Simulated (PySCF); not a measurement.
**NMR shielding calculation of C₇H₁₁BClNSi**

C₇H₁₁BClNSi, SMILES C[Si](C)(C)c1nbccc1Cl, computed with GIAO CAM-B3LYP/6-31G* NMR shielding, non-relativistic, gas phase (PySCF 2.14.0).

The geometry comes from this level: GFN2-xTB. Figures and captions count atoms from 1; the log counts them from 0 in places.

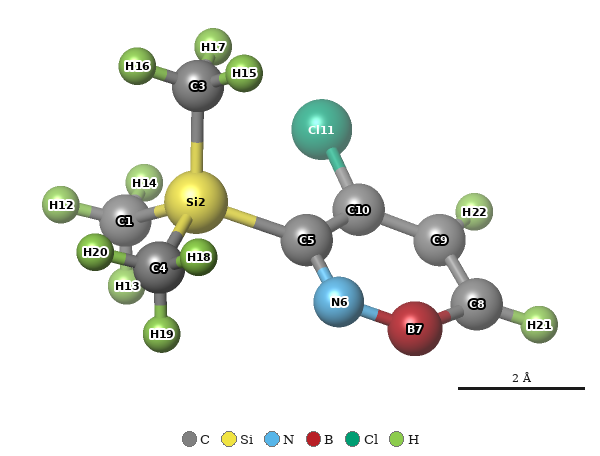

Figure 1. The structure (ball-and-stick view, seen at a tilt; atoms are numbered from 1 in the order of the input).

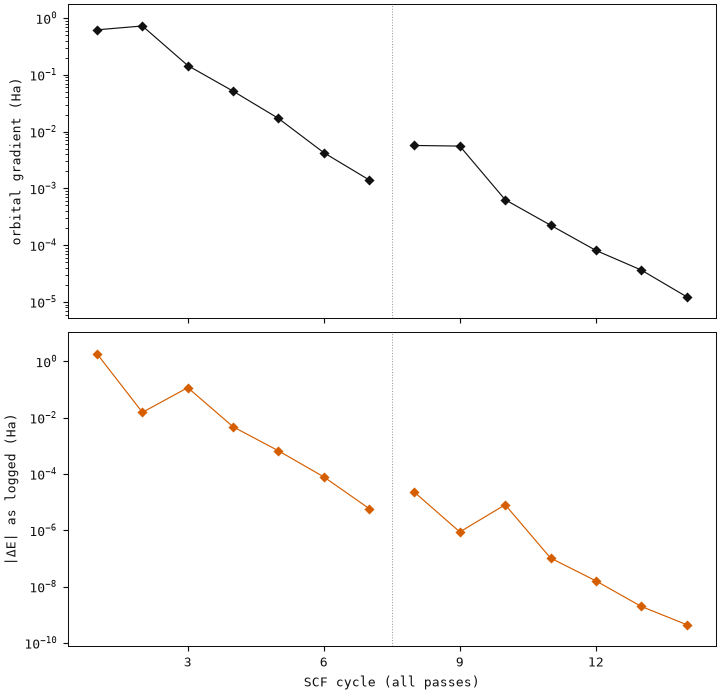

Figure 2. Convergence of the self-consistent field: orbital gradient and size of the energy change against the SCF cycle. The dotted line marks the change from a coarse to the final integration grid. The first 7 cycles use a coarse grid, the final grid takes over at cycle 8, and the field converges after 14 cycles in all.

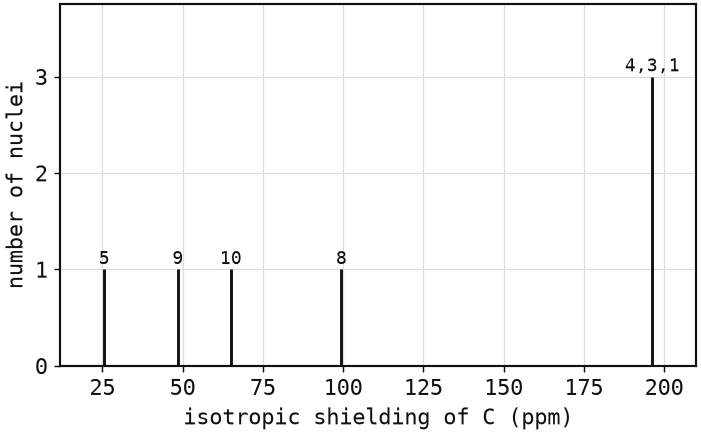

Figure 3. Isotropic shieldings of the carbon nuclei in this fixed geometry, labelled by atom number; shielding grows to the right, so chemical shift grows to the left. The least shielded is C5 (25.6 ppm), the most shielded C1 (196.6 ppm).

The input and output of the run follow.

Input file
```
{"job": {"xc": "CAM-B3LYP", "basis": "6-31G*", "kind": "nmr", "pop": false}, "charge": 0, "multiplicity": 1}
C     -1.461224     0.429967    -1.912256
Si    -1.111267     0.042723    -0.076517
C     -1.649234     1.498570     1.034222
C     -2.008052    -1.553060     0.444459
C      0.746899    -0.311467     0.160636
N      1.113142    -1.519261     0.603174
B      2.395299    -1.770137     0.762105
C      3.593114    -0.968052     0.547401
C      3.142134     0.266933     0.091254
C      1.788394     0.576867    -0.091786
Cl     1.397012     2.159828    -0.665176
H     -2.527118     0.543251    -2.084564
H     -1.105364    -0.367142    -2.558425
H     -0.978184     1.349141    -2.227225
H     -1.339685     1.346184     2.064056
H     -2.729552     1.606559     1.027423
H     -1.223396     2.438226     0.697932
H     -1.825378    -1.781220     1.489607
H     -1.664373    -2.401371    -0.138547
H     -3.081111    -1.465780     0.305520
H      4.649823    -1.137553     0.664088
H      3.867711     1.036177    -0.138231
```

The first line tells a small driver script what to run in PySCF; the rest is the geometry in Å.

Launched with:
```bash
OMP_NUM_THREADS=1 python <driver script> task.json out
```

The program's output
```
coarse grid: 19824 points
cycle   1  E = -1102.4147415832  dE =  1.848e+00  |g| = 6.208e-01  |ddm| = 4.582e+00
cycle   2  E = -1102.3992544272  dE =  1.549e-02  |g| = 7.250e-01  |ddm| = 1.175e+00
cycle   3  E = -1102.5160763259  dE = -1.168e-01  |g| = 1.458e-01  |ddm| = 6.590e-01
cycle   4  E = -1102.5208229061  dE = -4.747e-03  |g| = 5.158e-02  |ddm| = 1.625e-01
cycle   5  E = -1102.5214881592  dE = -6.653e-04  |g| = 1.706e-02  |ddm| = 6.489e-02
cycle   6  E = -1102.5215669355  dE = -7.878e-05  |g| = 4.253e-03  |ddm| = 2.173e-02
cycle   7  E = -1102.5215728360  dE = -5.900e-06  |g| = 1.410e-03  |ddm| = 6.382e-03
final grid: 183424 points
cycle   8  E = -1102.4200302345  dE = -2.240e-05  |g| = 5.698e-03  |ddm| = 1.989e-02
cycle   9  E = -1102.4200311058  dE = -8.712e-07  |g| = 5.558e-03  |ddm| = 1.137e-02
cycle  10  E = -1102.4200391719  dE = -8.066e-06  |g| = 6.313e-04  |ddm| = 5.832e-03
cycle  11  E = -1102.4200392750  dE = -1.031e-07  |g| = 2.249e-04  |ddm| = 8.603e-04
cycle  12  E = -1102.4200392909  dE = -1.595e-08  |g| = 8.082e-05  |ddm| = 3.539e-04
cycle  13  E = -1102.4200392929  dE = -1.967e-09  |g| = 3.650e-05  |ddm| = 1.042e-04
cycle  14  E = -1102.4200392933  dE = -4.438e-10  |g| = 1.236e-05  |ddm| = 5.315e-05
converged SCF energy = -1102.4200392933

GIAO shielding tensors (ppm)
atom      isotropic    diamagn.    paramagn.     s11        s22        s33       span
  0 C      196.561     251.096     -54.536    193.359    195.374    200.949      7.589
  1 Si     416.304     884.349    -468.046    400.150    403.035    445.725     45.575
  2 C      196.407     251.033     -54.627    193.222    195.294    200.703      7.481
  3 C      195.959     250.395     -54.436    192.412    196.676    198.790      6.378
  4 C       25.593     259.509    -233.916    -55.698     21.801    110.677    166.375
  5 N      -15.526     329.713    -345.239   -220.058     83.725     89.755    309.813
  6 B       51.409     227.089    -175.681    -15.530     36.061    133.696    149.226
  7 C       99.484     256.290    -156.806     63.748     68.874    165.829    102.081
  8 C       48.527     257.825    -209.298    -43.278     36.682    152.176    195.454
  9 C       65.021     263.526    -198.505    -32.657    101.972    125.748    158.405
 10 Cl     804.754    1151.183    -346.429    653.012    731.581   1029.669    376.657
 11 H       32.446      30.451       1.995     28.101     29.751     39.486     11.385
 12 H       32.425      31.786       0.640     28.662     29.929     38.685     10.023
 13 H       31.636      31.897      -0.262     25.833     31.457     37.617     11.784
 14 H       32.391      31.790       0.601     28.677     29.946     38.550      9.873
 15 H       32.440      30.422       2.017     28.000     29.830     39.489     11.490
 16 H       31.643      31.823      -0.180     26.001     31.388     37.540     11.538
 17 H       32.141      31.161       0.980     28.171     29.720     38.532     10.361
 18 H       32.074      31.192       0.882     27.865     29.878     38.478     10.612
 19 H       32.596      30.223       2.373     27.949     30.335     39.505     11.556
 20 H       27.005      26.659       0.347     23.619     27.023     30.374      6.754
 21 H       24.694      29.551      -4.858     20.543     23.784     29.755      9.212
```

Results in brief

- outcome: converged
- total energy: −1102.420039 hartree
- HOMO: −7.56 eV
- LUMO: −0.47 eV
- dipole moment: 1.72 D
- isotropic shielding, C: 25.6 to 196.6 ppm
- isotropic shielding, Si: 416.3 ppm
- isotropic shielding, N: −15.5 ppm
- isotropic shielding, B: 51.4 ppm
- isotropic shielding, Cl: 804.8 ppm
- hardware: 1 CPU thread, shared host
- wall time: 48 s
- peak memory: 1.1 GiB

Hardware used: one thread of Intel Xeon Platinum 8581C. The machine was shared with other jobs.
